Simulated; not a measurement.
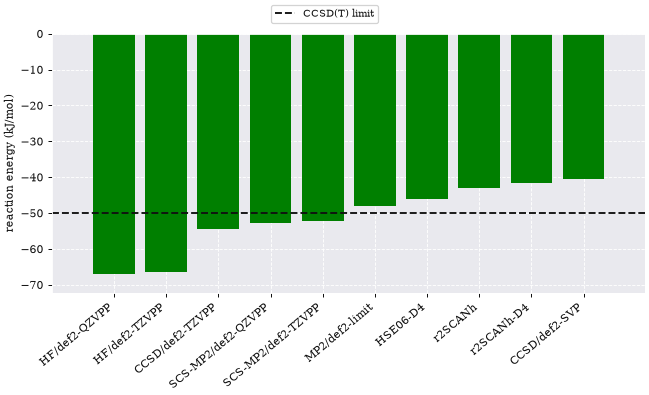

Electronic reaction energy of CH₅F₂NSi (NC(F)(F)[SiH3]) + H₂ ([H][H]) → CH₄F₂Si (FC(F)[SiH3]) + NH₃ (N) (SMILES in brackets) at several levels (functionals in def2-TZVPP unless a basis is named), isolated molecules at PBE0-D4 triple-zeta geometries, minima by their frequencies, no zero-point or thermal terms. The line is frozen-core CCSD(T) at the basis limit (MP2 extrapolated from triple and quadruple zeta, plus CCSD(T) less MP2 in a smaller set). No dispersion term is added to r2SCANh. The distance of CCSD/def2-TZVPP, SCS-MP2/def2-QZVPP, SCS-MP2/def2-TZVPP and CCSD/def2-SVP to the limit includes basis error.

Which level comes closest to the line (CCSD(T) limit), and which misses most?

Answer. Closest MP2/def2-limit (−48.0 kJ/mol), against −50.0 kJ/mol; farthest HF/def2-QZVPP (−66.9 kJ/mol).

Give the values.

Answer.
```
             level  kJ/mol  less CCSD(T) limit
     HF/def2-QZVPP   −66.9               −16.9
     HF/def2-TZVPP   −66.4               −16.3
   CCSD/def2-TZVPP   −54.5                −4.5
SCS-MP2/def2-QZVPP   −52.8                −2.8
SCS-MP2/def2-TZVPP   −52.2                −2.2
    MP2/def2-limit   −48.0                 2.0
          HSE06-D4   −46.0                 4.0
           r2SCANh   −43.1                 7.0
        r2SCANh-D4   −41.6                 8.4
     CCSD/def2-SVP   −40.4                 9.6
     CCSD(T) limit   −50.0                 0.0
```
